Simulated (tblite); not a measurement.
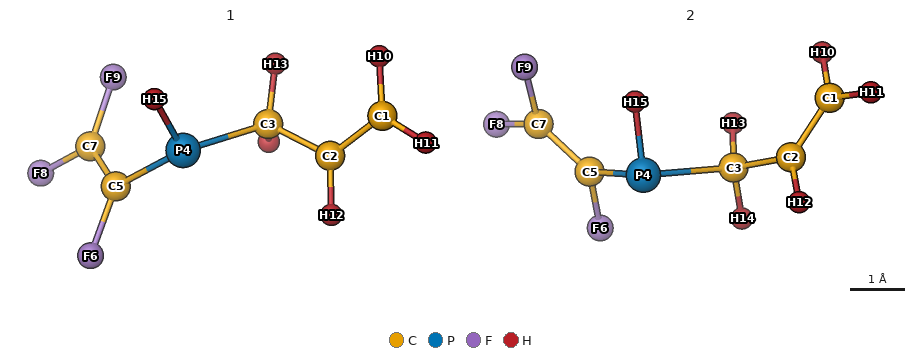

Two geometries of C$_{5}$H$_{6}$F$_{3}$P, drawn at one scale. One is the start of a relaxation, the other its converged end. Style: ball-and-stick. Shown at a tilt.

Computed with tblite, GFN2-xTB geometry optimisation, gas phase. 

Q: Which of the two is the end point?

A: Structure 2 is the relaxed one. The atom that moves furthest after the best rigid fit is F6 (1.64 Å). By element the largest moves are F 1.64 Å, H 1.54 Å, C 0.81 Å, P 0.46 Å. Some distances before and after: P4–H15 1.437 → 1.397 Å, C3–P4 1.838 → 1.875 Å, C3–H13 1.127 → 1.093 Å, C1–H10 1.110 → 1.078 Å. Among the angles between lasting bonds that change: C5–P4–H15 113.6° → 93.7°, C3–P4–H15 115.3° → 96.5°, C3–P4–C5 113.8° → 96.1°. After 136 geometry steps the energy has fallen by 35.3 kcal/mol.

Run time: the GFN2-xTB geometry optimisation behind this (15 atoms in its input) took 1.6 s (wall time) on one thread of Arm Neoverse N1, with a peak memory of 0.18 GiB. The host was shared, so the time is rough.
